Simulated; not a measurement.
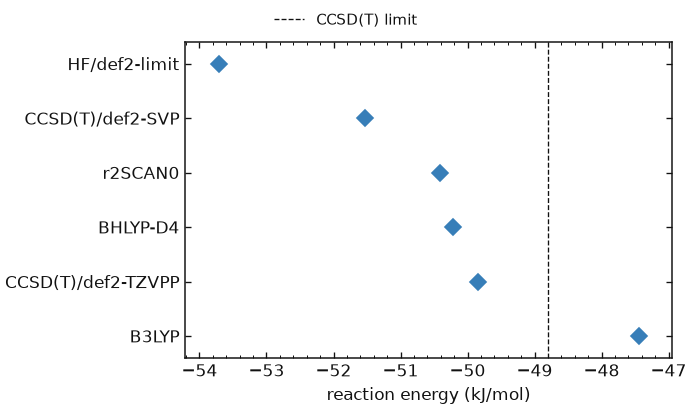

Electronic reaction energy of Si₂NH₅ClF (N[Si](F)([SiH3])Cl) + CH₇AlN₂ (C[NH][AlH][NH2]) → Si₂N₂H₇F (N[Si](N)(F)[SiH3]) + CH₅AlClN (C[NH][AlH][Cl]) (SMILES in brackets) at several levels (functionals in def2-TZVPP unless a basis is named), isolated molecules at PBE0-D4 triple-zeta geometries, minima by their frequencies, no zero-point or thermal terms. The line is frozen-core CCSD(T) at the basis limit (MP2 extrapolated from triple and quadruple zeta, plus CCSD(T) less MP2 in a smaller set). No dispersion term is added to r2SCAN0 and B3LYP. The distance of CCSD(T)/def2-SVP and CCSD(T)/def2-TZVPP to the limit includes basis error.

### What range do the values span, the line included?

From −53.7 kJ/mol (HF/def2-limit) to −47.4 kJ/mol (B3LYP).

### Which level comes closest to the line (CCSD(T) limit), and which misses most?

Closest CCSD(T)/def2-TZVPP (−49.9 kJ/mol), against −48.8 kJ/mol; farthest HF/def2-limit (−53.7 kJ/mol).

Caveats: one conformer of each flexible molecule.
